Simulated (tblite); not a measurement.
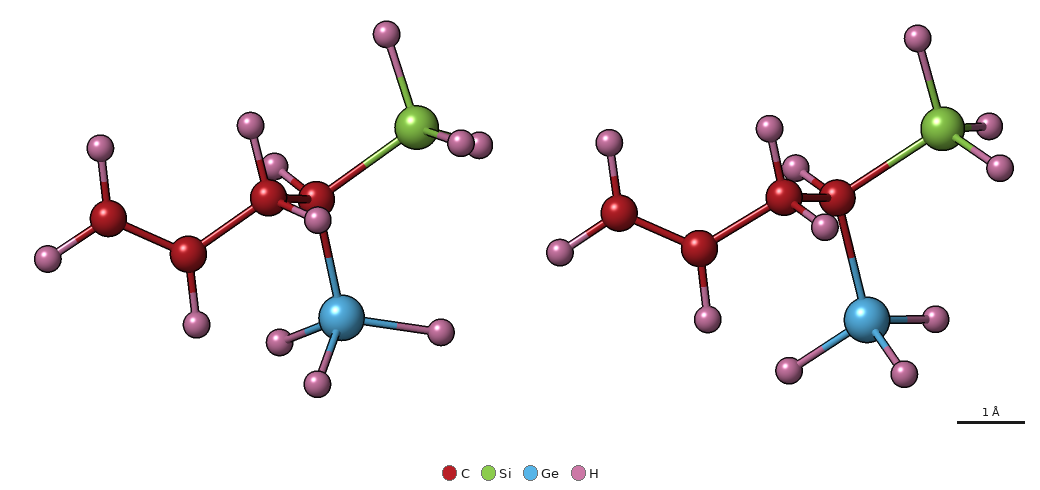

Two geometries of C₄H₁₂GeSi, drawn at one scale. One is the start of a relaxation, the other its converged end. Style: ball-and-stick. Shown at a tilt.

All numbers below come from GFN2-xTB geometry optimisation, gas phase in tblite. 

Which of the two is the end point?

Answer. The right one is the relaxed one. An H atom moves most after the best rigid fit: 1.02 Å. Largest moves by element: H 1.02 Å, C 0.26 Å, Ge 0.11 Å, Si 0.10 Å. Among the contacts that change: C–Ge 1.917 → 1.982 Å, Ge–H 1.566 → 1.502 Å, C–Si 1.868 → 1.906 Å, C–H 1.128 → 1.094 Å. Bond angles that change, for instance: C–C–H 103.8° → 109.7°, C–C–H 114.7° → 109.1°, C–C–C 119.5° → 124.8°. Among other motions, groups turn about C–Ge by about 35°. Over 131 geometry steps the energy falls by 10.8 kcal/mol.

The GFN2-xTB geometry optimisation behind this (18 atoms in its input) took 1.6 s of wall time on one thread of Arm Neoverse N1, with a peak memory of 0.18 GiB. The host was shared with other jobs, which can slow a run.
